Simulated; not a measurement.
# GaN/AlN: short-period superlattices

How do the layer thicknesses change the gap of GaN/AlN? The crystals are GaN wurtzite(0001) and AlN wurtzite(0001), on a common net of side 3.175 Å (-1.4 % and +1.4 % against typed lattice constants near PBE's). Layer spacings come from each crystal relaxed along the normal on that net, and the joins take bond lengths estimated from both crystals. The stacks are then relaxed. The first steps treat the bulk crystals alone. PBEsol has lattice constants of its own, so the true strain differs.

Program: an electronic-structure code. Level of theory: PBEsol DFT, plane waves, PAW files, in the first sound run; inputs show where later runs differ. Results are calculated unless marked as measured.

## (1) Set-up

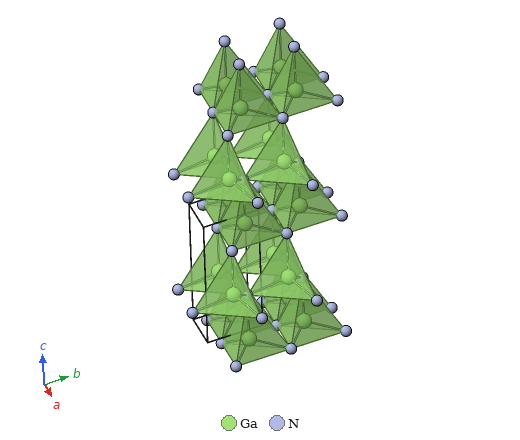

The starting structure, seen slightly off an axis (gallium green, nitrogen light blue). 2×2×2 cells are drawn. Some periodic images of atoms are drawn too.

## (2) Relaxing along the normal, strain -0.014, crystal GaN wurtzite(0001)

The crystal is held to the common net and relaxed along the normal.

input.yaml

```yaml
crystal:
  lattice:
    - [3.175, 0.0, 0.0]
    - [-1.5875, 2.749630657, 0.0]
    - [0.0, 0.0, 5.2912608696]
  atoms:
    - { symbol: Ga, position: [0.3333333333, 0.6666666667, 0.0] }
    - { symbol: "N", position: [0.3333333333, 0.6666666667, 0.377] }
    - { symbol: Ga, position: [0.6666666667, 0.3333333333, 0.5] }
    - { symbol: "N", position: [0.6666666667, 0.3333333333, 0.877] }
kpoints:
  mp_grid: { grid: [8, 8, 4] }
scf:
  occupations: { method: fixed }
  max_iter: 120
hamiltonian:
  xc: pbesol
output: {}
relax:
  f_tol: 0.01
  max_steps: 40
  cell: { fix: [a, b, angles] }
```

On the command line:

```sh
$ dft run input.yaml --threads 4 --pin off --max-ram 10240MiB --backend cpu --events-out ev --progress --plain --runs-dir out
```

Numbers of over 12 decimals in the logs are rounded to 6 here.

What it wrote:

```text
Engine: dft, aarch64-unknown-linux-gnu
Pseudopotentials: kind: paw
Pseudopotential: Ga, paw, valence charge 13, recommended cutoff 420 eV (normal), Ga.paw
Pseudopotential: N, paw, valence charge 5, recommended cutoff 420 eV (normal), N.paw
Functional definition: PBEsol
  exchange = pbesol_x
  correlation = pbesol_c
Crystal: 4 atoms, lattice volume = 46.193 Å³
Basis set: ecut = 420 eV, 893 PW (Γ), exchange–correlation on 48×48×72 points (8 copies of the dense FFT grid, shifted against one another)
Bands: 22, of which v1, the nominal top of the filled ones, is band 18 counted from 1 (17 counted from 0)
Symmetry: 12 space group operations
Space group: P63mc (ITA 186), of the structure as read, at distance tolerance 3.6e-5 Å
k-points: 30 of 256 (time reversal used)
Non-local potential: Ga, projectors of the file, l = 0: 2, l = 1: 2, l = 2: 3, l = 3: 1
Non-local potential: N, projectors of the file, l = 0: 2, l = 1: 2, l = 2: 1
PAW form: soft (Blöchl's): semilocal exchange-correlation on the pseudo side does not see the compensation charge
PAW frozen core: Ga, regenerated for the run's functional, and the local potential with it (the file was generated under x = pbe(κ = 0.804, μ = 0.219515), c = pbe(β = 0.066725))
PAW frozen core: N, regenerated for the run's functional, and the local potential with it (the file was generated under x = pbe(κ = 0.804, μ = 0.219515), c = pbe(β = 0.066725))
PAW one-centre angular grid: Ga, 590 points (default); XC on 64 Gauss nodes
PAW one-centre angular grid: N, 110 points (default); XC on 64 Gauss nodes
Initial density: superposition of atomic densities (neutral atoms: chi_scale 0, normalization atom), corrected by the library's trained network
Initial wavefunctions: pseudopotential atomic-orbital guess
Functional: x = pbesol(κ = 0.804, μ = 0.123457), c = pbesol(β = 0.046)
SCF iter   1: F=—  HF=-8245.689433 eV  |F-HF|=—  |Δ(HF+E_count)|=         —  Δρ=1.27e-2  dr2=7.26e-2  ethr=1.77e-3  ⟨swp⟩=4.2  Hψ=2329  notcnv=0  defer=31
preconditioner: auto → Resta (q_TF=auto, 2.617 Å⁻¹)  ε∞=5.0  [insulator: Δε(μ)=1.614 eV  Ē_g=16.393 eV  n_scr=22 (ndim 8)  ℏωp=32.8 eV  f_vac=0.009  ε∞_Penn≈5.0]
SCF iter   2: F=—  HF=-8245.669149 eV  |F-HF|=—  |Δ(HF+E_count)|=   2.03e-2  Δρ=1.83e-3  dr2=1.57e-3  ethr=2.02e-4  ⟨swp⟩=2.1  Hψ=1094  notcnv=0  defer=60
SCF iter   3: F=—  HF=-8245.668979 eV  |F-HF|=—  |Δ(HF+E_count)|=   1.70e-4  Δρ=8.92e-4  dr2=2.81e-4  ethr=4.36e-6  ⟨swp⟩=2.1  Hψ=898  notcnv=0  defer=60
SCF iter   4: F=—  HF=-8245.669008 eV  |F-HF|=—  |Δ(HF+E_count)|=   2.85e-5  Δρ=1.86e-4  dr2=1.68e-5  ethr=7.82e-7  ⟨swp⟩=2.1  Hψ=1206  notcnv=0  defer=18
SCF iter   5: F=—  HF=-8245.668982 eV  |F-HF|=—  |Δ(HF+E_count)|=   2.55e-5  Δρ=1.08e-4  dr2=3.53e-6  ethr=4.66e-8  ⟨swp⟩=2.0  Hψ=1196  notcnv=0
SCF iter   6: F=-8245.668985 eV  HF=-8245.668985 eV  |F-HF|=4.22e-8  |Δ(HF+E_count)|=   2.48e-6  Δρ=1.63e-5  dr2=9.36e-8  ethr=2.78e-10  ⟨swp⟩=3.0  Hψ=2902  notcnv=0
SCF 1 converged in 6 iterations: F = -8245.668985 eV  dr2 = 9.36e-8
  greatest PAW one-centre occupation: 0.995 electrons in one spin orbital (limit 2), on the Ga atom at site 2 (counted from 0), in its partial waves of l = 2
relax step   1: F+E_penalty+E_count = -8245.66898490 eV  Δ(F+E_penalty+E_count) = +0.000e0 eV  max|allowed force component| = 2.020e-1 eV/Å  Δτ_max = 0.0000 Å  P = -2.649 GPa  Ω = 46.193 Å³  fix = [a, b, alpha, beta, gamma]  reactions: a +0.079, b +0.079 GPa  (6 SCF iters, dr2 threshold 1.00e-7 eV, accepted)
Crystal: 4 atoms, lattice volume = 45.533 Å³
Initial density: handed on by an earlier stage of this run
Initial wavefunctions: those handed on with the density
iter 1 solved again at ethr=1.18e-5 eV; its pass at ethr=3.10e-3 eV (dr2=4.26e-3 eV) is discarded
SCF iter   1: F=—  HF=-8245.692129 eV  |F-HF|=—  |Δ(HF+E_count)|=         —  Δρ=3.24e-3  dr2=4.52e-3  ethr=1.18e-5  ⟨swp⟩=2.0  Hψ=3415  notcnv=0  defer=30
automatic band count: iteration 1 solves 21 bands in place of 22: the levels show a gap, and the empty bands left out lie too high to hold charge; the band table lists the bands solved (type scf.n_extra_bands for more)
preconditioner: auto → Resta (q_TF=auto, 2.624 Å⁻¹)  ε∞=5.3  [insulator: Δε(μ)=1.874 eV  Ē_g=16.003 eV  n_scr=22 (ndim 8)  ℏωp=33.0 eV  f_vac=0.005  ε∞_Penn≈5.3]
SCF iter   2: F=—  HF=-8245.690925 eV  |F-HF|=—  |Δ(HF+E_count)|=   1.20e-3  Δρ=1.04e-3  dr2=3.33e-4  ethr=1.18e-5  ⟨swp⟩=2.0  Hψ=868  notcnv=0  defer=30
SCF iter   3: F=—  HF=-8245.690869 eV  |F-HF|=—  |Δ(HF+E_count)|=   5.62e-5  Δρ=4.96e-4  dr2=8.32e-5  ethr=9.26e-7  ⟨swp⟩=1.6  Hψ=890  notcnv=0  defer=10
SCF iter   4: F=—  HF=-8245.690866 eV  |F-HF|=—  |Δ(HF+E_count)|=   3.26e-6  Δρ=1.10e-4  dr2=4.86e-6  ethr=2.31e-7  ⟨swp⟩=2.4  Hψ=1164  notcnv=0  defer=30
SCF iter   5: F=—  HF=-8245.690863 eV  |F-HF|=—  |Δ(HF+E_count)|=   3.16e-6  Δρ=5.85e-5  dr2=1.08e-6  ethr=1.35e-8  ⟨swp⟩=2.0  Hψ=1166  notcnv=0  defer=28
SCF iter   6: F=-8245.690863 eV  HF=-8245.690863 eV  |F-HF|=3.42e-8  |Δ(HF+E_count)|=   4.95e-7  Δρ=1.09e-5  dr2=4.91e-8  ethr=1.11e-9  ⟨swp⟩=4.0  Hψ=2371  notcnv=0
SCF 2 converged in 6 iterations: F = -8245.690863 eV  dr2 = 4.91e-8
  greatest PAW one-centre occupation: 0.995 electrons in one spin orbital (limit 2), on the Ga atom at site 0 (counted from 0), in its partial waves of l = 2
relax step   2: F+E_penalty+E_count = -8245.69086325 eV  Δ(F+E_penalty+E_count) = -2.188e-2 eV  max|allowed force component| = 1.752e-1 eV/Å  Δτ_max = 0.0035 Å  P = -0.070 GPa  Ω = 45.533 Å³  energy of the carried Pulay correction = +2.138e-3 eV  fix = [a, b, alpha, beta, gamma]  reactions: a +1.230, b +1.230 GPa  (6 SCF iters, dr2 threshold 4.00e-7 eV, accepted)
Crystal: 4 atoms, lattice volume = 45.286 Å³
iter 1 solved again at ethr=1.69e-6 eV; its pass at ethr=3.10e-3 eV (dr2=6.07e-4 eV) is discarded
SCF iter   1: F=—  HF=-8245.695062 eV  |F-HF|=—  |Δ(HF+E_count)|=         —  Δρ=1.21e-3  dr2=6.70e-4  ethr=1.69e-6  ⟨swp⟩=2.0  Hψ=3055  notcnv=0  defer=29
automatic band count: iteration 1 solves 21 bands in place of 22: the levels show a gap, and the empty bands left out lie too high to hold charge; the band table lists the bands solved (type scf.n_extra_bands for more)
preconditioner: auto → Resta (q_TF=auto, 2.626 Å⁻¹)  ε∞=5.3  [insulator: Δε(μ)=1.909 eV  Ē_g=16.037 eV  n_scr=22 (ndim 8)  ℏωp=33.1 eV  f_vac=0.006  ε∞_Penn≈5.3]
SCF iter   2: F=—  HF=-8245.694884 eV  |F-HF|=—  |Δ(HF+E_count)|=   1.78e-4  Δρ=4.02e-4  dr2=6.20e-5  ethr=1.69e-6  ⟨swp⟩=2.0  Hψ=855  notcnv=0  defer=30
SCF iter   3: F=—  HF=-8245.694862 eV  |F-HF|=—  |Δ(HF+E_count)|=   2.29e-5  Δρ=1.78e-4  dr2=1.26e-5  ethr=1.72e-7  ⟨swp⟩=2.0  Hψ=1168  notcnv=0
SCF iter   4: F=—  HF=-8245.694861 eV  |F-HF|=—  |Δ(HF+E_count)|=   8.51e-7  Δρ=3.44e-5  dr2=5.34e-7  ethr=3.50e-8  ⟨swp⟩=2.9  Hψ=1219  notcnv=0  defer=1
SCF iter   5: F=-8245.694861 eV  HF=-8245.694861 eV  |F-HF|=2.00e-7  |Δ(HF+E_count)|=   9.05e-8  Δρ=2.09e-5  dr2=1.25e-7  ethr=1.11e-9  ⟨swp⟩=4.5  Hψ=2433  notcnv=0
SCF 3 converged in 5 iterations: F = -8245.694861 eV  dr2 = 1.25e-7
relax step   3: F+E_penalty+E_count = -8245.69486059 eV  Δ(F+E_penalty+E_count) = -3.997e-3 eV  max|allowed force component| = 8.407e-2 eV/Å  Δτ_max = 0.0021 Å  P = +0.925 GPa  Ω = 45.286 Å³  energy of the carried Pulay correction = +2.944e-3 eV  fix = [a, b, alpha, beta, gamma]  reactions: a +1.429, b +1.429 GPa  (5 SCF iters, dr2 threshold 4.00e-7 eV, accepted)
[...]
relax step   4: F+E_penalty+E_count = -8245.69540758 eV  Δ(F+E_penalty+E_count) = -5.470e-4 eV  max|allowed force component| = 1.039e-4 eV/Å  Δτ_max = 0.0041 Å  P = +0.737 GPa  Ω = 45.325 Å³  energy of the carried Pulay correction = +2.817e-3 eV  fix = [a, b, alpha, beta, gamma]  reactions: a +1.065, b +1.065 GPa  (4 SCF iters, dr2 threshold 4.00e-7 eV, accepted)
[...]
relax step   5: F+E_penalty+E_count = -8245.69538070 eV  Δ(F+E_penalty+E_count) = +2.688e-5 eV  max|allowed force component| = 2.330e-4 eV/Å  Δτ_max = 0.0001 Å  P = +0.699 GPa  Ω = 45.334 Å³  energy of the carried Pulay correction = +2.788e-3 eV  fix = [a, b, alpha, beta, gamma]  reactions: a +1.047, b +1.047 GPa  (4 SCF iters, dr2 threshold 1.60e-8 eV, accepted)
[...]
relax step   6: F+E_penalty+E_count = -8245.69294083 eV  Δ(F+E_penalty+E_count) = +2.440e-3 eV  max|allowed force component| = 6.302e-4 eV/Å  Δτ_max = 0.0000 Å  P = +0.624 GPa  Ω = 45.334 Å³  fix = [a, b, alpha, beta, gamma]  reactions: a +1.000, b +1.000 GPa  stress off target by 1.26e-1 GPa on what of the cell is left free  SCF on the basis re-selected at this cell (its energy is not comparable with the rows above)  (6 SCF iters)
[...]
relax step   7: F+E_penalty+E_count = -8245.69299417 eV  Δ(F+E_penalty+E_count) = -5.333e-5 eV  max|allowed force component| = 2.486e-4 eV/Å  Δτ_max = 0.0001 Å  P = +0.686 GPa  Ω = 45.320 Å³  energy of the carried Pulay correction = +4.789e-5 eV  fix = [a, b, alpha, beta, gamma]  reactions: a +1.029, b +1.029 GPa  (4 SCF iters, dr2 threshold 3.99e-8 eV, accepted)
iter 1 solved again at ethr=2.09e-8 eV; its pass at ethr=3.10e-3 eV (dr2=7.51e-6 eV) is discarded
SCF iter   1: F=—  HF=-8245.692944 eV  |F-HF|=—  |Δ(HF+E_count)|=         —  Δρ=4.01e-6  dr2=2.82e-9  ethr=2.09e-8  ⟨swp⟩=3.1  Hψ=4323  notcnv=0  defer=60
preconditioner: auto → Resta (q_TF=auto, 2.626 Å⁻¹)  ε∞=5.0  [insulator: Δε(μ)=1.886 eV  Ē_g=16.547 eV  n_scr=22 (ndim 8)  ℏωp=33.1 eV  f_vac=0.007  ε∞_Penn≈5.0]
SCF iter   2: F=—  HF=-8245.692927 eV  |F-HF|=—  |Δ(HF+E_count)|=   1.67e-5  Δρ=2.11e-6  dr2=9.47e-10  ethr=7.84e-12  ⟨swp⟩=2.1  Hψ=1203  notcnv=0  defer=5
SCF iter   3: F=—  HF=-8245.692927 eV  |F-HF|=—  |Δ(HF+E_count)|=  4.66e-10  Δρ=1.13e-6  dr2=3.49e-10  ethr=2.63e-12  ⟨swp⟩=2.5  Hψ=1207  notcnv=0  defer=5
SCF iter   4: F=-8245.692927 eV  HF=-8245.692927 eV  |F-HF|=5.46e-12  |Δ(HF+E_count)|=  2.80e-10  Δρ=2.28e-7  dr2=1.37e-11  ethr=1.00e-12  ⟨swp⟩=2.2  Hψ=2593  notcnv=0
SCF 8 converged in 4 iterations: F = -8245.692927 eV  dr2 = 1.37e-11
relax step   8: F+E_penalty+E_count = -8245.69292695 eV  Δ(F+E_penalty+E_count) = +6.722e-5 eV  max|allowed force component| = 2.830e-4 eV/Å  Δτ_max = 0.0000 Å  P = +0.685 GPa  Ω = 45.320 Å³  fix = [a, b, alpha, beta, gamma]  reactions: a +1.029, b +1.029 GPa  stress off target by 1.51e-3 GPa on what of the cell is left free  SCF on the basis re-selected at this cell (its energy is not comparable with the rows above)  (4 SCF iters)
basis re-selected at this cell: Δ(F+E_penalty+E_count) = +6.722e-5 eV, ΔP = -0.001 GPa vs the last step (what re-selecting the basis moved, of the pressure what is left beyond the Pulay correction that the steps carried, after the strain that the cell walked since its last selection, with what the two solves' SCF thresholds leave and, on support functions, any second-order correction that the steps lacked; it is no m [...]
SCF converged after 4 iterations
Free energy (F): -8245.692927 eV
Harris-Foulkes:  -8245.692927 eV  (|F-HF|=5.46e-12)
Internal energy: -8245.692927 eV  (E = F + TS)
E sigma→0 (E₀):  -8245.692927 eV
Fermi energy:    9.686946 eV
--- Per-component energies (eV) ---
  E_band       = -11.351599
  E_kinetic    = 493.846165
  E_local      = -3891.410463  (includes V_loc(G=0)·N_el)
  E_nonlocal   = 951.083653
  E_hartree    = 1788.699320
  E_xc         = -255.529026
  E_vxc        = -267.922812  (∫ρ·V_xc dr)
  E_paw        = -4152.040608  (= ΣΔE_a)
  E_vpaw       = -874.346885  (= ΣTr[D̂ρ^β])
  E_aug_tail   = 0.000100  (compensation charges beyond the density's cutoff)
  E_ewald      = -3182.124222
  E_core_change = 1.782153  (= ΣΔE_core)
  E_smearing   = -0.000000  (= −TS)
  E_closure    = 0.000000  (closes the sum)
  Σ components = -8245.692927   (vs F -8245.692927, Δ=0.00e0)
--- Forces (eV/Å), atoms counted from 1 ---
  atom   1  Ga     0.00000000     0.00000000     0.00028284
  atom   2  N     -0.00000000    -0.00000000    -0.00028309
  atom   3  Ga    -0.00000000     0.00000000     0.00028284
  atom   4  N     -0.00000000     0.00000000    -0.00028309
  max |Σ_I F_I| component: 5.15e-7 eV/Å
--- Stress (GPa, compression-positive) ---
        1.028623       0.000000       0.000000
        0.000000       1.028623       0.000000
        0.000000       0.000000      -0.001507
  P = ⅓ Tr σ = 0.6852 GPa (6.852 kbar)
--- Relaxed structure (6 steps of the walk, 6 accepted, 2 SCFs on fresh bases) ---
  F+E_penalty+E_count = -8245.69292695 eV   max|allowed force component| = 2.830e-4 eV/Å   (the final SCF, on the basis selected at the relaxed cell)
  cell:  # Å, volume = 45.3197 Å³
    - [3.175000, 0, 0.0]
    - [-1.587500, 2.749631, 0.0]
    - [0.0, 0.0, 5.191212]
  atoms:
    - { symbol: Ga, position: [0.333333, 0.666667, 0.00049197] }
    - { symbol: N, position: [0.333333, 0.666667, 0.376508] }
    - { symbol: Ga, position: [0.666667, 0.333333, 0.500492] }
    - { symbol: N, position: [0.666667, 0.333333, 0.876508] }
```

Run time: 5.9 s. Hardware: 4 threads of Arm Neoverse V1, shared host; peak memory 0.36 GiB.

The steps of the relaxation:

```
step  energy less that of the first step (eV)  largest force component (eV/Å)  pressure (GPa)  volume (Å³)
   1                                   0.0000                          0.2020           -2.65        46.19
   2                                  -0.0219                          0.1752           -0.07        45.53
   3                                  -0.0259                          0.0841            0.93        45.29
   4                                  -0.0264                          0.0001            0.74        45.33
   5                                  -0.0264                          0.0002            0.70        45.33
  6*                                  -0.0240                          0.0006            0.62        45.33
   7                                  -0.0240                          0.0002            0.69        45.32
  8*                                  -0.0239                          0.0003            0.69        45.32
```

Relaxation steps marked * repeat the geometry before them on a plane-wave basis chosen anew for their cell, so energy and pressure can jump there.

Forces are held to the 12 operations that the run works with; a distortion that breaks them can't arise in this run.

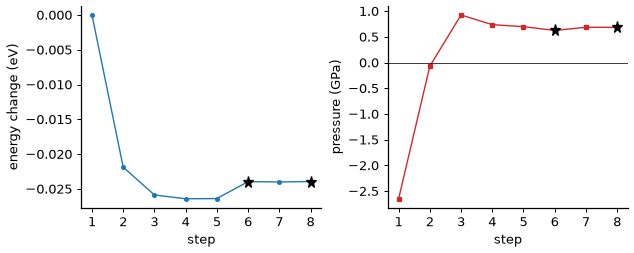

Energy and pressure along the relaxation. Stars mark steps on a basis chosen anew.

```
conventional cell, symmetrised  before  after  change
                         a (Å)   3.175  3.175  -0.0 %
                         b (Å)   3.175  3.175  -0.0 %
                         c (Å)   5.291  5.191  -1.9 %
              volume (Å³/atom)   11.55  11.33  -1.9 %
```

Final coordinates:

```xyz
4
Lattice="3.1750 0.0000 0.0000 -1.5875 2.7496 0.0000 0.0000 0.0000 5.1912" Properties=species:S:1:pos:R:3 pbc="T T T"
Ga    0.0000    1.8331    0.0026
N     0.0000    1.8331    1.9545
Ga    1.5875    0.9165    2.5982
N     1.5875    0.9165    4.5501
```

This step gave:

```
free energy  : -8245.6929 eV
Fermi energy : 9.687 eV
pressure     : 0.6852 GPa
```

The relaxation ends with a largest force component of 2.8e-4 eV/Å.

## (3) The bulk crystal and its band edges, strain -0.014, crystal GaN wurtzite(0001)

The band edges of this cell are searched, off the mesh as well.

input.yaml

```yaml
crystal:
  lattice:
    - [3.175, 0.0, 0.0]
    - [-1.5875, 2.749630657, 0.0]
    - [0.0, 0.0, 5.1912115734]
  atoms:
    - { symbol: Ga, position: [0.3333333333, 0.6666666667, 0.0004919699] }
    - { symbol: "N", position: [0.3333333333, 0.6666666667, 0.3765080301] }
    - { symbol: Ga, position: [0.6666666667, 0.3333333333, 0.5004919699] }
    - { symbol: "N", position: [0.6666666667, 0.3333333333, 0.8765080301] }
kpoints:
  mp_grid: { grid: [12, 12, 6] }
  band_path: { path: [VBM, CBM], npoints: 24 }
scf:
  occupations: { method: fixed }
  max_iter: 120
hamiltonian:
  xc: pbesol
output:
  eigenvalues: true
checkpoint:
  write: GaN.run
  compress: false
  write_wavefunctions: false
```

What it wrote:

```text
[...]
Crystal: 4 atoms, lattice volume = 45.320 Å³
Basis set: ecut = 420 eV, 893 PW (Γ)
Bands: 22, of which v1, the nominal top of the filled ones, is band 18 counted from 1 (17 counted from 0)
Symmetry: 12 space group operations
[...]
k-points: 76 of 864 (time reversal used)
[...]
SCF iter   1: F=—  HF=-8245.713602 eV  |F-HF|=—  |Δ(HF+E_count)|=         —  Δρ=1.27e-2  dr2=7.08e-2  ethr=1.77e-3  ⟨swp⟩=4.3  Hψ=5938  notcnv=0  defer=72
[...]
SCF iter   7: F=-8245.693451 eV  HF=-8245.693451 eV  |F-HF|=5.42e-9  |Δ(HF+E_count)|=   1.06e-7  Δρ=3.19e-6  dr2=4.86e-9  ethr=2.78e-10  ⟨swp⟩=4.3  Hψ=5254  notcnv=0
SCF 1 converged in 7 iterations: F = -8245.693451 eV  dr2 = 4.86e-9
[...]
NSCF: frozen V_eff on 28 k-points
[...]
SCF converged after 7 iterations
Free energy (F): -8245.693451 eV
[...]
Internal energy: -8245.693451 eV  (E = F + TS)
E sigma→0 (E₀):  -8245.693451 eV
Fermi energy:    9.686575 eV
[...]
--- Band table (eV; the first three rows and the last of 76) ---
  k-point 0: bands = [... 14 lower, 8.6441, 9.6201, 9.6866, 9.6866, 11.5728, 13.9434, 18.7791, 19.5488]
  k-point 1: bands = [... 14 lower, 8.7107, 8.7996, 9.6137, 9.6137, 12.2605, 13.9955, 18.5888, 19.5810]
  k-point 2: bands = [... 14 lower, 8.8950, 8.8950, 9.4158, 9.4158, 13.2598, 14.0769, 18.1932, 18.6160]
  k-point 75: bands = [... 14 lower, 5.3885, 5.3885, 8.1545, 8.1545, 16.0175, 16.0175, 16.8719, 16.8719]
```

Wall time 3.3 s (4 threads); peak memory 0.38 GiB.

Numbers from this step:

| Item | Value |
| --- | --- |
| free energy | -8245.6935 eV |
| gap on the k-mesh | 1.886 eV |
| gap on path | 1.886 eV, by band count; negative where bands overlap |
| edge places on path | 0, 0 1/A along the path |

Levels at VBM (eV): -7.20, -1.04, -1.04, -0.07, 0.00, 0.00, 1.89, 4.26.

The searched edges give 1.89 eV, as on the mesh.

[end of part 1 of 6]

[Logs are printed without paths, hosts, clocks, repeated set-up lines and the standing remarks that a program may print on its own settings, such as how far it seeks lower states.]

[Hosts, paths, dates, database ids (printed as entryN), source tags and the programs' standing remarks are cut or masked in the printed files.]
